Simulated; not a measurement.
# La on the Pt(111) surface

La atoms on one face of a Pt(111) slab of four planes, one for every nine atoms of the outermost plane. The atoms were relaxed with PBE. Deeper planes are drawn paler.

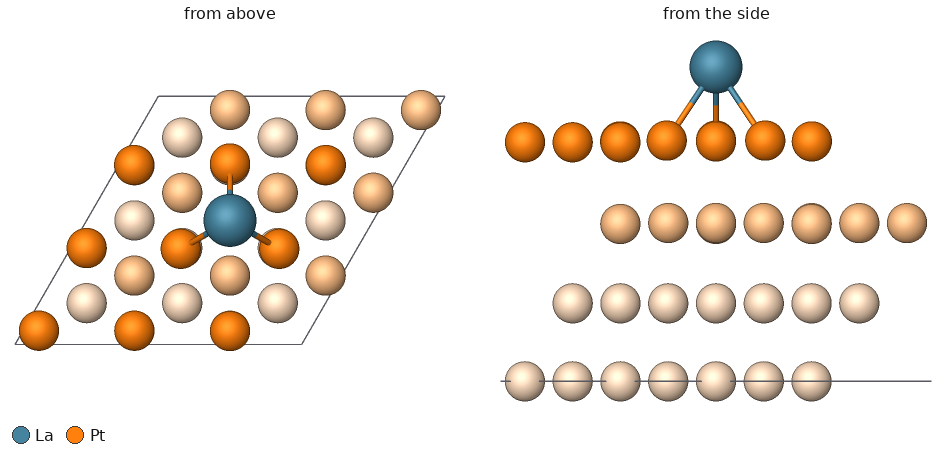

Each La sits in a hollow between three atoms, 2.16 Å above the outermost plane of Pt, with La–Pt distances of 2.70 Å. No atom of the second plane lies below it, which makes it the fcc hollow. Whether another site would be lower in energy isn't told by this run.

Run time: 26 min on 4 threads of Arm Neoverse V1, shared host (relaxation of atoms, PBE, LaPt36, 37 atoms, k-mesh 4×4×1, cutoff 420 eV).
